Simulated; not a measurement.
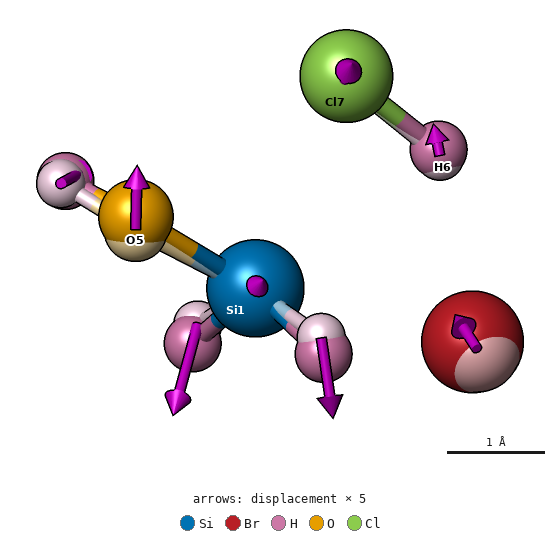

A constrained relaxation of SiH4OBrCl. The starting structure is drawn faded, the final one solid; purple arrows show the displacements, magnified 5 times. The two geometries are superimposed by the best rigid fit.

A ball-and-stick model, seen at a tilt.

The reaction that was planned forms Si1–Cl7, Br2–H6 and breaks Si1–Br2, H6–Cl7 (atoms numbered from 1 in input order).

The calculation used RKS PBE0-D4/def2-SVP. Settings: held fixed: the distance between atoms 1 (Si) and 7 (Cl), the distance between atoms 2 (Br) and 6 (H), the distance between atoms 1 (Si) and 2 (Br), the distance between atoms 6 (H) and 7 (Cl), counting from 1; force threshold 0.04 eV/Å; at most 150 steps.

**Which element moves most?**

Hydrogen: up to 0.23 Å, against 0.14 Å for oxygen.

**What did the optimiser do to the structure, and how much energy did it gain?**

After 6 accepted moves (7 points after the start) the energy has fallen by 15.6 kJ/mol. The largest force component left free by the constraints goes from 0.91 to 0.0059 eV/Å. The line search rejected the trial step at point 6 of the run, counted from 0. An H atom moves most after the best rigid fit: 0.23 Å. By element the largest moves are H 0.23 Å, O 0.14 Å, Br 0.12 Å, Cl 0.10 Å, Si 0.06 Å. Among the contacts that change: O–Si 1.623 → 1.664 Å, H–Si 1.450 → 1.481 Å, H–O 0.954 → 0.963 Å. Among the angles between lasting bonds that change: H–Si–H 145.4° → 129.9°, Si–O–H 129.5° → 117.3°, H–Si–O 93.2° → 100.3°.

Time and hardware: the PBE0-D4/def2-SVP run behind this (8 atoms in its input) took 15 s (wall time) on 4 threads of Arm Neoverse V1. Launch command: `dft run in.yaml --threads 4 --pin off --events-out ev --progress --plain --max-ram 9574MiB`. The host was shared, and the program was a development build.
